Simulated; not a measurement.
**Single-point calculation, with input and output: CaSe**

System: CaSe (2 atoms in the cell).
Method: DFT, PBE, all-electron PAW with datasets made for the crystal, scalar-relativistic, no spin polarisation.

Its volume is 0.65 times that of the source entry. It belongs to a series of runs on one base structure; here: volume scaled by 0.65, crystal datasets. Figures and captions count atoms from 1; the log counts them from 0 in places.

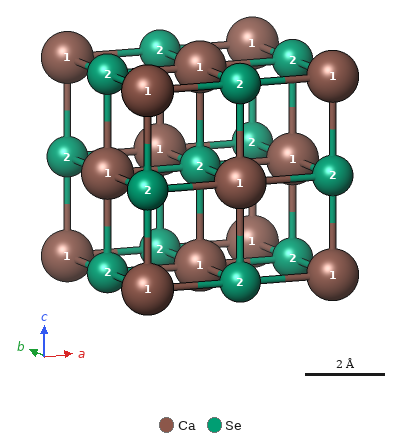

*The input geometry (ball-and-stick view of the cell 4 times as large as that of the calculation, set on its symmetry axes, seen slightly off an axis; atoms are numbered from 1 in the order of the input). An atom can appear more than once, as a periodic image.*

## Input
```yaml
crystal:
  lattice:
    - [0.0, 2.5804963571, 2.5804963571]
    - [2.5804963571, 0.0, 2.5804963571]
    - [2.5804963571, 2.5804963571, 0.0]
  atoms:
    - { symbol: Ca, position: [0.0, 0.0, 0.0] }
    - { symbol: Se, position: [0.5, 0.5, 0.5] }
kpoints:
  mp_grid: { grid: [12, 12, 12] }
scf:
  occupations: { method: fermi_dirac, width: 0.08 }
hamiltonian:
  xc: pbe
  pseudopotentials: { kind: all_electron, datasets: crystal }
output:
  forces: true
  stress: true
  eigenvalues: true
```

Hardware: 1 thread of Arm Neoverse V1, 112 GiB of memory available, shared host.

Command:
```bash
dft run input.yaml --threads 1 --pin off --max-ram 2048MiB --backend cpu --events-out ev --progress --plain --runs-dir out
```

## Log
```
hamiltonian.pseudopotentials.datasets: crystal makes datasets for this crystal and solves the spheres of its atoms anew in each pass: cutoff 240.0 eV, the density's 960.0 eV; recipe 4b0a2db9f0cd.33, for an error of 0.50 meV an atom under PBE, 1.0 meV for the cell; an energy difference from a run of another recipe may be off by several times the error for the cell, under r2SCAN by more, where some 0.1 meV an atom stays at smaller errors; Ca in spheres of 1.376 Å, 10 of its electrons in bands; Se in spheres of 1.201 Å, 6 of its electrons in bands, 10 on its site; only band paths and densities of states list, in semicore columns, the levels of the semicore shells that are solved separately: 3d of Se
Engine: dft, aarch64-unknown-linux-gnu
Pseudopotentials: kind: all_electron
Pseudopotential: Ca, paw, valence charge 10, recommended cutoff 240 eV (normal), crystal/all_electron/pbe/scalar/gaussian/Ca, Koelling and Harmon's equation, gaussian nucleus
Pseudopotential: Se, paw, valence charge 16, recommended cutoff 240 eV (normal), crystal/all_electron/pbe/scalar/gaussian/Se, Koelling and Harmon's equation, gaussian nucleus
Functional definition: PBE
  parameter kappa = 0.804
  parameter beta = 0.06672455060314922
  exchange = pbe_x(kappa = kappa, mu = beta*pi^2/3)
  correlation = pbe_c(beta = beta)
Crystal: 2 atoms, lattice volume = 34.367 Å³
Basis set: ecut = 240 eV, 283 PW (Γ), exchange–correlation on 40×40×40 points (8 copies of the dense FFT grid, shifted against one another)
Bands: 12, of which v1, the nominal top of the filled ones, is band 8 counted from 1 (7 counted from 0)
Symmetry: 48 space group operations
Space group: Fm-3m (ITA 225), of the structure as read, at distance tolerance 3.3e-5 Å
k-points: 72 of 1728
Non-local potential: Ca, projectors of the file, l = 0: 2, l = 1: 2, l = 2: 2
Non-local potential: Se, projectors of the file, l = 0: 1, l = 1: 1
PAW form: soft (Blöchl's): semilocal exchange-correlation on the pseudo side does not see the compensation charge
PAW one-centre angular grid: Ca, 110 points (default); XC on its mesh's 1969 points in the sphere
PAW one-centre angular grid: Se, 110 points (default); XC on its mesh's 1857 points in the sphere
Initial density: superposition of atomic densities (neutral atoms: chi_scale 0, normalization atom)
Initial wavefunctions: pseudopotential atomic-orbital guess
Functional: x = pbe(κ = 0.804, μ = 0.2195149727645171), c = pbe(β = 0.06672455060314922)
iter 1 solved again at ethr=2.53e-3 eV; its pass at ethr=1.00e-1 eV (dr2=4.05e-1 eV) is discarded
SCF iter   1: F=—  HF=-84642.272098 eV  |F-HF|=—  |Δ(HF+E_count)|=         —  Δρ=3.21e-2  dr2=4.11e-1  ethr=2.53e-3  ⟨swp⟩=3.9  Hψ=5418  notcnv=1
preconditioner: auto → none  [insulator: Δε(μ)=0.692 eV  Ē_g=17.062 eV  σ=0.080 eV  W_gap=0.97  n_scr=8 (ndim 8)  ℏωp=23.7 eV  f_vac=0.000  D(μ)=0.00/eV (n_scr^D=0)  ε∞_Penn≈2.9]
SCF iter   2: F=—  HF=-84642.189345 eV  |F-HF|=—  |Δ(HF+E_count)|=   8.28e-2  Δρ=1.29e-2  dr2=4.96e-2  ethr=2.53e-3  ⟨swp⟩=3.1  Hψ=1879  notcnv=0  defer=1
iter 3 solved again at ethr=2.29e-5 eV; its pass at ethr=3.10e-4 eV (dr2=3.66e-3 eV) is discarded
SCF iter   3: F=—  HF=-84642.215880 eV  |F-HF|=—  |Δ(HF+E_count)|=   2.65e-2  Δρ=2.97e-3  dr2=3.58e-3  ethr=2.29e-5  ⟨swp⟩=2.5  Hψ=4037  notcnv=0  defer=10
SCF iter   4: F=—  HF=-84642.215759 eV  |F-HF|=—  |Δ(HF+E_count)|=   1.21e-4  Δρ=9.46e-4  dr2=3.66e-4  ethr=2.24e-5  ⟨swp⟩=3.9  Hψ=2229  notcnv=0  defer=4
SCF iter   5: F=—  HF=-84642.215645 eV  |F-HF|=—  |Δ(HF+E_count)|=   1.14e-4  Δρ=3.74e-4  dr2=3.73e-5  ethr=2.28e-6  ⟨swp⟩=3.9  Hψ=1931  notcnv=0  defer=1
SCF iter   6: F=—  HF=-84642.215626 eV  |F-HF|=—  |Δ(HF+E_count)|=   1.96e-5  Δρ=1.59e-4  dr2=5.10e-6  ethr=2.33e-7  ⟨swp⟩=3.0  Hψ=2037  notcnv=0  defer=3
SCF iter   7: F=—  HF=-84642.215615 eV  |F-HF|=—  |Δ(HF+E_count)|=   1.02e-5  Δρ=3.49e-5  dr2=1.95e-7  ethr=3.19e-8  ⟨swp⟩=3.1  Hψ=2024  notcnv=0
SCF iter   8: F=-84642.215615 eV  HF=-84642.215615 eV  |F-HF|=1.47e-8  |Δ(HF+E_count)|=   1.87e-7  Δρ=6.36e-6  dr2=6.51e-9  ethr=1.22e-9  ⟨swp⟩=3.6  Hψ=2080  notcnv=0
SCF 1 converged in 8 iterations: F = -84642.215607 eV  dr2 = 6.51e-9
  Residual-converged pass: ⟨swp⟩=4.1  Hψ=2249  notcnv=0  max |occ|·‖R‖ = 5.2e-6 eV (tolerance 5.3e-6 eV)  dr2=6.38e-9  dr2_onsite=5.81e-8  max |Δocc| = 6.4e-10
  greatest PAW one-centre occupation: 0.995 electrons in one spin orbital (limit 2), on the Ca atom at site 0 (counted from 0), in its partial waves of l = 0
SCF converged after 8 iterations
Free energy (F): -84642.215607 eV
Harris-Foulkes:  -84642.215607 eV  (|F-HF|=1.47e-8)
Internal energy: -84642.215367 eV  (E = F + TS)
E sigma→0 (E₀):  -84642.215487 eV
Entropy (-TS):   -0.000240 eV (-0.120 meV/atom)
Past the cutoff: the bands carry plane waves up to 1.75 times it, of which those up to 1.5 times it add -0.000262 eV an atom, each by itself; the spheres take 0.000099 eV an atom off the energy for waves past 1.75 times it
By the cutoff:   a pressure is off by up to 0.005 GPa (1.2 times the spheres' own share and the shells' term, over an atom's volume, and 0.004 GPa: a bound that held against runs at twice the plane waves)
Past the cutoffs: a stress includes 0.0024 GPa for waves and charges beyond them, in addition to the slope of what the spheres take
In the spheres:  the bands' charges fall short by 2.3e-7 e at most (sound up to 1e-3), those of shells solved beside the bands by 6.4e-8 e (sound up to 5e-4)
Fermi energy:    14.008625 eV
--- Per-component energies (eV) ---
  E_band       = -18.683702
  E_kinetic    = 221.346810
  E_local      = -1987.020408  (includes V_loc(G=0)·N_el)
  E_nonlocal   = 39.175766
  E_hartree    = 977.121570
  E_xc         = -137.909737
  E_vxc        = -171.676202  (∫ρ·V_xc dr)
  E_paw        = -87988.664960  (= ΣΔE_a)
  E_vpaw       = -7071.971653  (= ΣTr[D̂ρ^β])
  E_ewald      = -2763.482276
  E_smearing   = -0.000240  (= −TS)
  E_closure    = 6997.217868  (closes the sum)
  Σ components = -84642.215607   (vs F -84642.215607, Δ=0.00e0)
  The terms above E_closure are by the made datasets' own strengths, without shells solved beside the bands.
--- Forces (eV/Å), atoms counted from 1 ---
  atom   1  Ca    -0.00000000    -0.00000000    -0.00000000
  atom   2  Se     0.00000000    -0.00000000     0.00000000
  max |Σ_I F_I| component: 1.37e-29 eV/Å
--- Stress (GPa, compression-positive) ---
       49.371126       0.000000       0.000000
        0.000000      49.371126      -0.000000
       -0.000000       0.000000      49.371126
  P = ⅓ Tr σ = 49.3711 GPa (493.711 kbar)
  It holds what live shells' own plane waves past their cutoff add
--- Band table (eV; the first three rows and the last of 72) ---
  k-point 0: bands = ["-25.1234", "-6.1748", "-6.1748", "-6.1748", "0.1368", "13.8053", "13.8053", "13.8053", "16.8377", "16.8377"]
  k-point 1: bands = ["-25.1194", "-6.2304", "-6.1765", "-6.1765", "0.2581", "13.2147", "13.5075", "13.5075", "16.9926", "17.0132"]
  k-point 2: bands = ["-25.1087", "-6.3755", "-6.1811", "-6.1811", "0.5934", "12.0053", "12.8894", "12.8894", "17.1896", "17.4345"]
  k-point 71: bands = ["-25.0420", "-6.4892", "-6.4892", "-6.4191", "1.6276", "10.7938", "10.7938", "10.9570", "18.2161", "18.2161"]
```

## Results in brief

- outcome: converged
- space group (tolerance 0.01 Å): Fm-3m (225)
- electrons in bands (core shells apart): 16
- free energy: −84642.2156 eV
- Fermi energy: 14.009 eV
- pressure: 49.37 GPa
- largest force (length of the vector): under 0.001 eV/Å
- wall time: 10 s
- peak memory: 0.48 GiB

## Notes

The cell is under a pressure of 49 GPa at this level, so it is not at its equilibrium volume.
